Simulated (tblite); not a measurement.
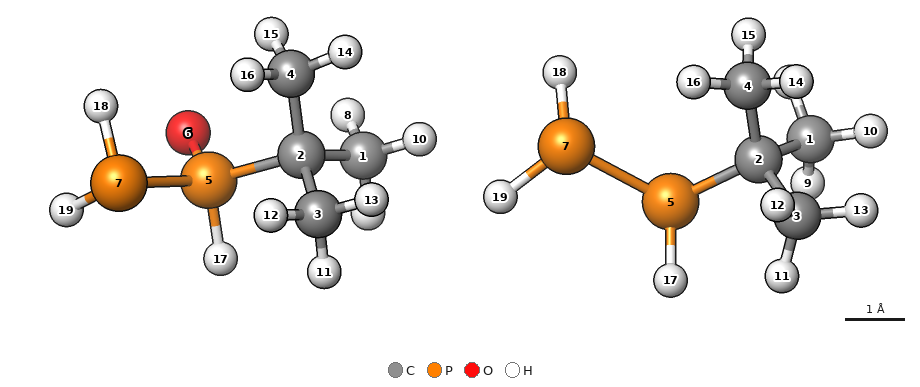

Two geometries of C₄H₁₂OP₂, drawn at one scale. One is the start of a relaxation, the other its converged end. A ball-and-stick model, seen face on.

Method: GFN2-xTB geometry optimisation, gas phase in tblite 0.8.0. 

Question: Which geometry has the lower energy?

Answer: The left one is the relaxed one. The largest move after the best rigid fit is that of O6, 1.26 Å. Largest moves by element: O 1.26 Å, H 1.20 Å, P 0.93 Å, C 0.36 Å. Some distances before and after: P7–H19 1.461 → 1.393 Å, C2–P5 1.788 → 1.856 Å, P7–H18 1.452 → 1.392 Å, P5–P7 2.126 → 2.184 Å. Among the angles between lasting bonds that change: H18–P7–H19 111.5° → 91.8°, P5–P7–H18 108.8° → 89.5°, C2–P5–P7 115.8° → 107.3°. Groups turn about C2–P5 by about 50°, C2–C3 by about 35°, C2–C4 by about 35°. Over 129 geometry steps the energy falls by 169.5 kJ/mol.
